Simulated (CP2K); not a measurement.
# C2H5BClF (SMILES BC(F)CCl) at PM3

What is the vertical ionisation energy of C2H5BClF at PM3? 

Program for the calculation: CP2K 2026.2.

3 further runs of the same task are left out: 2 that didn't finish, 1 set aside as unsound or not needed.

## (1) The structure to begin with

The species is C2H5BClF (10 atoms), meant as a singlet with charge 0. SMILES: `BC(F)CCl`. Geometry: relaxed at PBE0-D4/def2-TZVP. This is one conformer, not always the lowest.

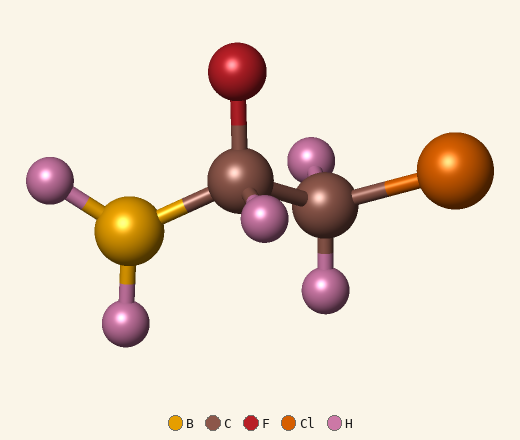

The structure, seen from a chosen angle (boron amber, carbon brown, fluorine red, chlorine orange, hydrogen pink).

## (2) The energy at PM3

The input, gas.inp:

```
&GLOBAL
  PROJECT gas
  RUN_TYPE ENERGY
  PRINT_LEVEL MEDIUM
&END GLOBAL

&FORCE_EVAL
  METHOD QS
  &DFT
    CHARGE 0
    MULTIPLICITY 1
    &QS
      METHOD PM3
      EPS_DEFAULT 1.0E-10
      &SE
        &COULOMB
          CUTOFF [angstrom] 50
          RC_RANGE [angstrom] 0
        &END COULOMB
        &EXCHANGE
          CUTOFF [angstrom] 50
          RC_RANGE [angstrom] 0
        &END EXCHANGE
      &END SE
    &END QS
    &POISSON
      PERIODIC NONE
      POISSON_SOLVER ANALYTIC
    &END POISSON
    &SCF
      SCF_GUESS ATOMIC
      EPS_SCF 1.0E-06
      MAX_SCF 150
      ADDED_MOS 4
      &DIAGONALIZATION
        ALGORITHM STANDARD
      &END DIAGONALIZATION
      &MIXING
        METHOD DIRECT_P_MIXING
        ALPHA 0.4
      &END MIXING
    &END SCF
    &PRINT
      &MOMENTS
        PERIODIC F
        REFERENCE COM
        MAX_MOMENT 1
      &END MOMENTS
      &MO ON
        ENERGIES T
        OCCUPATION_NUMBERS T
        NDIGITS 6
        &EACH
          QS_SCF 0
        &END EACH
        ADD_LAST NUMERIC
      &END MO
      &HIRSHFELD OFF
      &END HIRSHFELD
    &END PRINT
  &END DFT
  &SUBSYS
    &CELL
      ABC [angstrom] 14.4 12.9 12.6
      PERIODIC NONE
    &END CELL
    &COORD
      B     -1.309200    -0.711700    -0.281200
      C      0.178900    -0.496800     0.126500
      F      0.520300    -1.080300     1.336000
      C      0.655300     0.934900     0.100000
      Cl     2.428700     1.067800     0.206300
      H     -2.010300    -1.450800     0.336900
      H     -1.707400    -0.172300    -1.270600
      H      0.728500    -1.046200    -0.665100
      H      0.248500     1.491800     0.943700
      H      0.349800     1.412800    -0.829700
    &END COORD
    &TOPOLOGY
      &CENTER_COORDINATES
      &END CENTER_COORDINATES
    &END TOPOLOGY
  &END SUBSYS
&END FORCE_EVAL
```

On the command line:

```console
$ OMP_NUM_THREADS=1 cp2k.psmp gas.inp > gas.out
```

The program printed:

```text
CP2K| version string:                                       CP2K version 2026.2
[...]
 GLOBAL| Method name                                                        CP2K
[...]
 GLOBAL| Run type                                                         ENERGY
[...]
                             - Atoms:                                         10
[...]
                             - Spherical basis functions:                     25
[...]
 Number of electrons:                                                         30
[...]
     1 P_Mix/Diag. 0.40E+00    0.0     0.74678007       -35.5790368193 -3.56E+01
[...]
    18 DIIS/Diag.  0.30E-06    0.0     0.00000049       -41.4781118365 -4.11E-12
  *** SCF run converged in    18 steps ***
  Core-core repulsion energy [eV]:                           2093.46248596086662
  Core Hamiltonian energy [eV]:                             -1784.25824273275975
  Two-electron integral energy [eV]:                        -2875.76213211519189
  Electronic energy [eV]:                                   -3222.13930879035524
  Total energy [eV]:                                        -1128.67682282948908
  Atomic reference energy [eV]:                              1126.72693489857511
  Heat of formation [kcal/mol]:                               -44.96548746028748
[...]
 SE_DIPOLE| Moment [Debye]          1.75798185      -0.47283473       1.56768686
 SE_DIPOLE| Derivative [a.u.]       0.00000000       0.00000000       0.00000000
 ENERGY| Total FORCE_EVAL ( QS ) energy [hartree]            -41.478111836548372
[...]
```

Run time: 0.22 s. Hardware: 1 thread of Arm Neoverse V2, shared host.

## (3) The doublet cation, same level

The input, run.inp:

```
&global
  project_name run
  run_type ENERGY
  print_level MEDIUM
&end global

&force_eval
  method QUICKSTEP
  &dft
    charge 1
    multiplicity 2
    unrestricted_kohn_sham T
    &qs
      method PM3
      eps_default 1.0E-10
      &se
        &coulomb
          cutoff [angstrom] 50
          rc_range [angstrom] 0
        &end coulomb
        &exchange
          cutoff [angstrom] 50
          rc_range [angstrom] 0
        &end exchange
      &end se
    &end qs
    &poisson
      periodic NONE
      poisson_solver ANALYTIC
    &end poisson
    # SCF settings
    &scf
      scf_guess ATOMIC
      eps_scf 1.0E-06
      max_scf 40
      &ot
        minimizer CG
        preconditioner FULL_SINGLE_INVERSE
      &end ot
      &outer_scf
        eps_scf 1.0E-06
        max_scf 10
      &end outer_scf
    &end scf
    &print
      &moments
        periodic F
        reference COM
        max_moment 1
      &end moments
      &mo_cubes
        nlumo 3
        nhomo -1
        write_cube F
      &end mo_cubes
      &hirshfeld OFF
      &end hirshfeld
    &end print
  &end dft
  # atoms, cell and kinds
  &subsys
    &cell
      abc 14.4 12.9 12.6
      periodic NONE
    &end cell
    &coord
      B     -1.309200    -0.711700    -0.281200
      C      0.178900    -0.496800     0.126500
      F      0.520300    -1.080300     1.336000
      C      0.655300     0.934900     0.100000
      Cl     2.428700     1.067800     0.206300
      H     -2.010300    -1.450800     0.336900
      H     -1.707400    -0.172300    -1.270600
      H      0.728500    -1.046200    -0.665100
      H      0.248500     1.491800     0.943700
      H      0.349800     1.412800    -0.829700
    &end coord
    &topology
      &center_coordinates
      &end center_coordinates
    &end topology
  &end subsys
&end force_eval
```

On the command line:

```console
$ OMP_NUM_THREADS=1 cp2k.psmp -i run.inp > run.out 2>&1
```

The program printed:

```text
CP2K| version string:                                       CP2K version 2026.2
[...]
 GLOBAL| Method name                                                        CP2K
[...]
 GLOBAL| Run type                                                         ENERGY
[...]
                             - Atoms:                                         10
[...]
                             - Spherical basis functions:                     25
[...]
 Number of electrons:                                                         15
[...]
     1 OT CG       0.80E-01    0.0     0.16386225       -36.4331809364 -3.64E+01
[...]
    18 OT CG       0.23E+00    0.0     0.00000077       -41.1007549737 -9.65E-11
  *** SCF run converged in    18 steps ***
  Core-core repulsion energy [eV]:                           2093.46248596086662
  Core Hamiltonian energy [eV]:                             -1737.08961236998653
  Two-electron integral energy [eV]:                        -2949.56258795068425
  Electronic energy [eV]:                                   -3211.87090634532842
  Total energy [eV]:                                        -1118.40842038446203
  Atomic reference energy [eV]:                              1126.72693489857511
  Heat of formation [kcal/mol]:                               191.82951704167141
[...]
 SE_DIPOLE| Moment [Debye]         -3.53657582      -4.29839885       2.29194831
 SE_DIPOLE| Derivative [a.u.]       0.00000000       0.00000000       0.00000000
 *** WARNING in qs_scf_post_se.F:140 :: Printing of MO cube files not ***
 *** implemented for Semi-Empirical method.                           ***
 ENERGY| Total FORCE_EVAL ( QS ) energy [hartree]            -41.100754973731085
[...]
```

It took 1.5 s on 1 thread of Arm Neoverse V2, shared host.

## (4) Results

At PM3:

| quantity | value |
| --- | --- |
| singlet C2H5BClF: total energy | -41.47811 Eh |
| singlet C2H5BClF: dipole moment | 2.40 D |
| singlet C2H5BClF: HOMO energy | -10.51 eV |
| singlet C2H5BClF: LUMO energy | 0.19 eV |
| singlet C2H5BClF: HOMO–LUMO gap | 10.70 eV |
| singlet C2H5BClF: heat of formation | -45.0 kcal/mol |
| doublet cation: total energy | -41.10075 Eh |
| doublet cation: heat of formation | 191.8 kcal/mol |
| vertical ionisation energy (to the doublet cation) | 10.268 eV |

Removing an electron at fixed nuclei costs 10.27 eV (237 kcal/mol).
